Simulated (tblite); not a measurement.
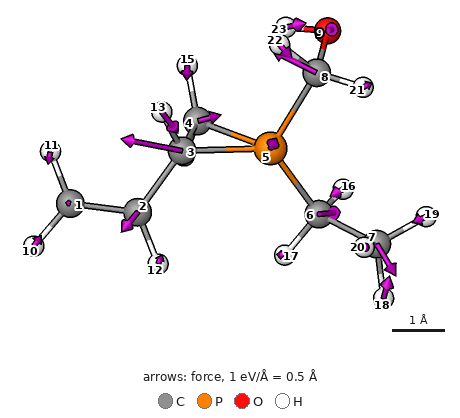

Starting geometry of C₇H₁₄OP (charge +1) with the computed forces as purple arrows. The picture is a ball-and-stick view, seen face on.

All numbers below come from GFN2-xTB geometry optimisation, gas phase (tblite 0.8.0). 

**What follows when this structure is relaxed?**

It isn't relaxed: the largest force vector, on a C atom, is 2.66 eV/Å. The final displacements have little in common with the starting forces (cosine between the two patterns 0.16). Over 159 geometry steps the energy falls by 22.2 kcal/mol. The largest move after the best rigid fit is that of an H atom, 2.17 Å. Largest moves by element: H 2.17 Å, C 0.89 Å, O 0.83 Å, P 0.38 Å. Among the contacts that change: C–P 1.749 → 1.835 Å, C–H 1.142 → 1.087 Å, C–P 1.849 → 1.795 Å, C–P 1.785 → 1.828 Å. Bond angles that change, for instance: C–C–C 112.2° → 119.9°, O–C–H 106.4° → 113.5°, C–C–H 122.7° → 116.3°. Among other motions, torsion angles change about C–O by about 135°, C–C by about 55°, C–P by about 35°.

Timing: the GFN2-xTB geometry optimisation behind this (23 atoms in its input) took 1.5 s on one thread of Arm Neoverse V1, with a peak memory of 0.18 GiB. The host was shared with other jobs, which can slow a run.
